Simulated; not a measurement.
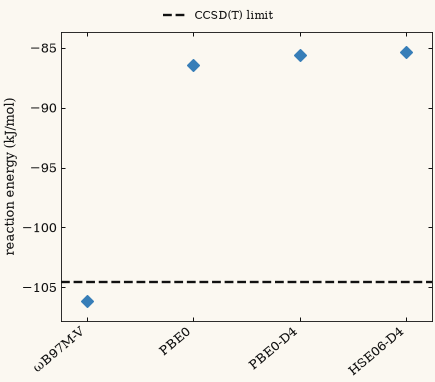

Electronic reaction energy of Si₂H₅Br ([SiH3][SiH2]Br) + AlH₂O₂Br ([OH][Al]([OH])[Br]) → AlSiH₄O₂Br ([OH][Al]([Br])[O][SiH3]) + SiH₃Br ([SiH3]Br) (SMILES in brackets) at several levels (functionals in def2-TZVPP unless a basis is named), isolated molecules at PBE0-D4 triple-zeta geometries, minima by their frequencies, no zero-point or thermal terms. The line is frozen-core CCSD(T) at the basis limit (MP2 extrapolated from triple and quadruple zeta, plus CCSD(T) less MP2 in a smaller set). No dispersion term is added to PBE0.

**What range do the values span, the line included?**

From −106.2 kJ/mol (ωB97M-V) to −85.3 kJ/mol (HSE06-D4).

**What do zero-point energy and temperature add?**

Zero-point change −2.5 kJ/mol; at 298.15 K and 1 bar the CCSD(T) limit plus thermal terms gives an enthalpy of reaction of −107.2 and a free energy of −109.8 kJ/mol (harmonic PBE0-D4 modes, ideal gas).

Note: no scalar relativity up to krypton; outer-core shells are correlated without core-valence functions, which makes the correlated values less sure; one conformer of each flexible molecule.
